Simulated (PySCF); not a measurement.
**C$_{5}$H$_{11}$O$_{2}$PSi: density, localisation and related maps**

```xyz
20

C    -0.9655    0.0143    1.5903
C    -0.8040    0.1561    0.2792
O    -1.7947    0.3532   -0.6392
C    -3.1237    0.4267   -0.1752
Si    0.8637    0.1354   -0.6358
P     0.6274    0.8797   -2.7394
C     2.0592   -1.3268   -0.3209
C     2.9161   -0.2588    0.3492
O     2.0883    0.8936    0.1973
H    -1.9192    0.0450    2.0896
H    -0.1029   -0.1303    2.2127
H    -3.7441    0.5756   -1.0573
H    -3.2553    1.2681    0.5121
H    -3.4173   -0.5008    0.3260
H    -0.3935   -0.0054   -3.0272
H    -0.2548    1.8769   -2.3707
H     2.5276   -1.7796   -1.1872
H     1.7288   -2.1052    0.3572
H     3.8670   -0.0781   -0.1520
H     3.0917   -0.4289    1.4119
```

Geometry: GFN2-xTB.

Theory: PySCF 2.14.0, PBE0/pcSseg-1, SCF density, gas phase, non-relativistic.

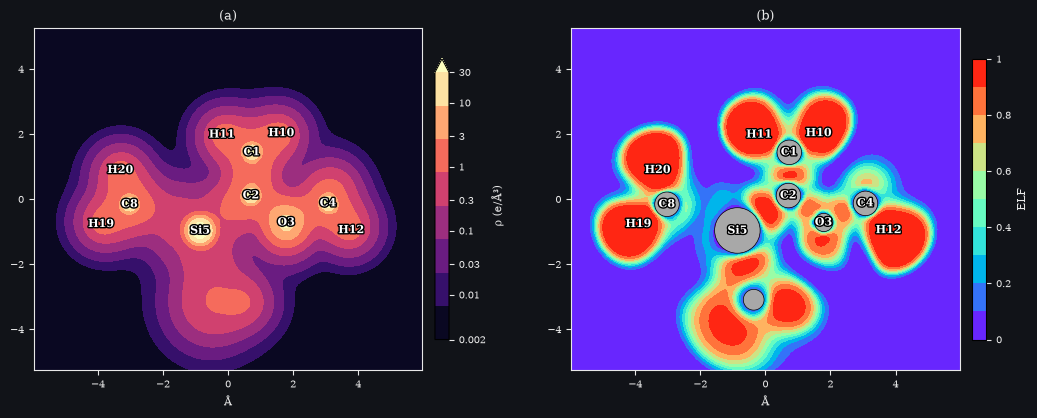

Figure 1. (a) electron density; (b) electron localisation function on the plane of atoms O3, C4 and H12. Grey discs cover the atomic cores in the ELF map.

### Describe what can be read from this map.

The section cuts through C, O, Si and H sites. C–C (1.33 Å): the density is about 2.3 e/Å³ at the midpoint; the ELF peaks at about 0.95 between the atoms: a short, multiple covalent bond. C–O (1.37 Å): ρ at the midpoint is about 2.3 e/Å³, with its minimum of 1.9 e/Å³ about 0.5 Å from C; the ELF peaks at about 0.90 between the atoms, as expected for a polar covalent bond. C–Si (1.90 Å): ρ at the midpoint is about 0.94 e/Å³; the ELF peaks at about 1 between the atoms: a covalent bond. C–H (1.07 Å): ρ at the midpoint is about 2 e/Å³; the ELF climbs to about 1 towards the hydrogen, as it does in any bond to H; an ordinary covalent bond to hydrogen. C–O (1.41 Å): ρ is about 2 e/Å³ halfway, with its minimum of 1.8 e/Å³ about 0.5 Å from C; the ELF peaks at about 0.90 between the atoms: a polar covalent bond. The ELF also peaks beside P6 and O3, away from the bonds: lone-pair regions.

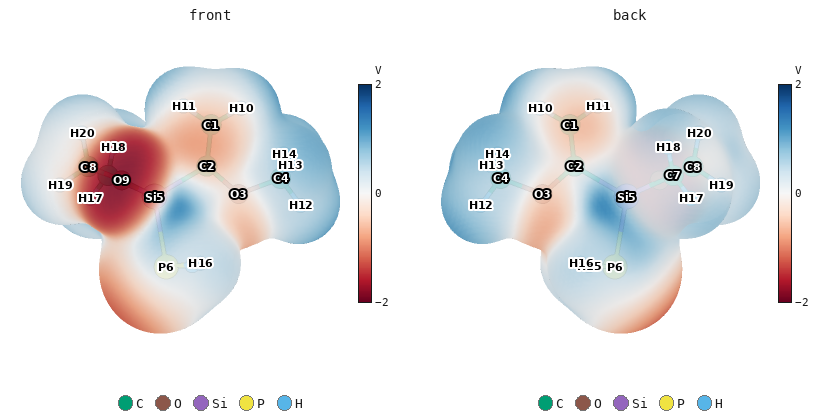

Figure 2. The molecular electrostatic potential painted on the density surface at 0.002 e/bohr³, seen from the front and from behind; red is negative and blue positive.

### Describe the electrostatic potential map.

The most negative region (about −1.8 V) lies over O9, the most positive (about +1.1 V) over Si5. O9 is a likely acceptor of a hydrogen bond.

### What dipole moment does the calculation give?

Its dipole moment is 3.02 D.

The PBE0/pcSseg-1 NMR shielding run behind this (20 atoms in its input) took 79 s on one thread of Intel Xeon Platinum 8259CL, with a peak memory of 0.97 GiB. The host was shared with other jobs.
